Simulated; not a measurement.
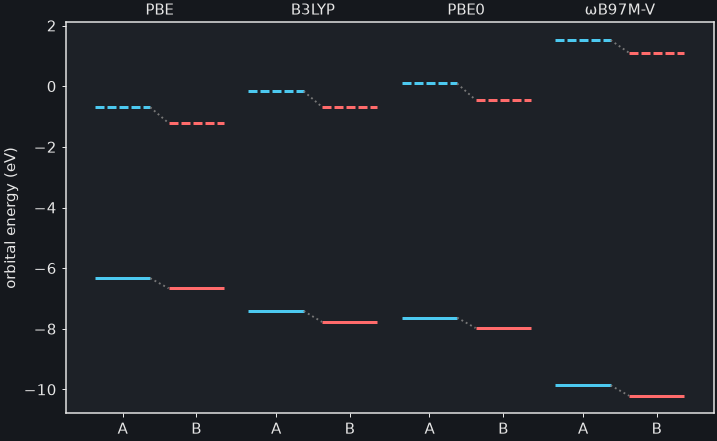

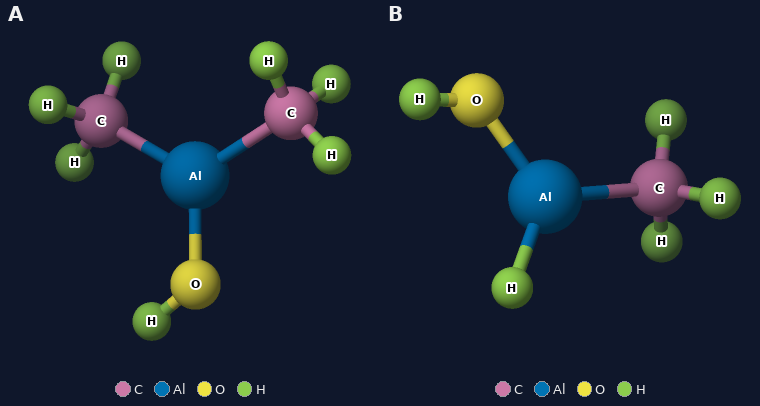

One change: A, C₂H₇AlO (SMILES [CH3][Al]([CH3])[OH]), becomes B, CH₅AlO (SMILES [CH3][AlH][OH]). CH₃ on Al is replaced by H. HOMO (solid) and LUMO (dashed) computed in def2-TZVPP at PBE0-D4/def2-TZVP geometries, both minima by their frequencies, gas phase. Empty levels above zero depend strongly on the basis.

Question: What does the change do to HOMO and LUMO?

Answer: PBE: the HOMO falls by 0.33 eV, the LUMO falls by 0.52 eV, and the separation goes from 5.64 to 5.45 eV. B3LYP: the HOMO falls by 0.36 eV, the LUMO falls by 0.52 eV, and the separation goes from 7.25 to 7.09 eV. PBE0: the HOMO falls by 0.34 eV, the LUMO falls by 0.54 eV, and the separation goes from 7.72 to 7.53 eV. ωB97M-V: the HOMO falls by 0.34 eV, the LUMO falls by 0.42 eV, and the separation goes from 11.39 to 11.31 eV.

Question: Do the functionals agree on the effect?

Answer: They agree on the direction for both levels; the HOMO shift lies between −0.36 and −0.33 eV and the LUMO shift between −0.54 and −0.42 eV, while the separations themselves differ by up to 5.9 eV between functionals.
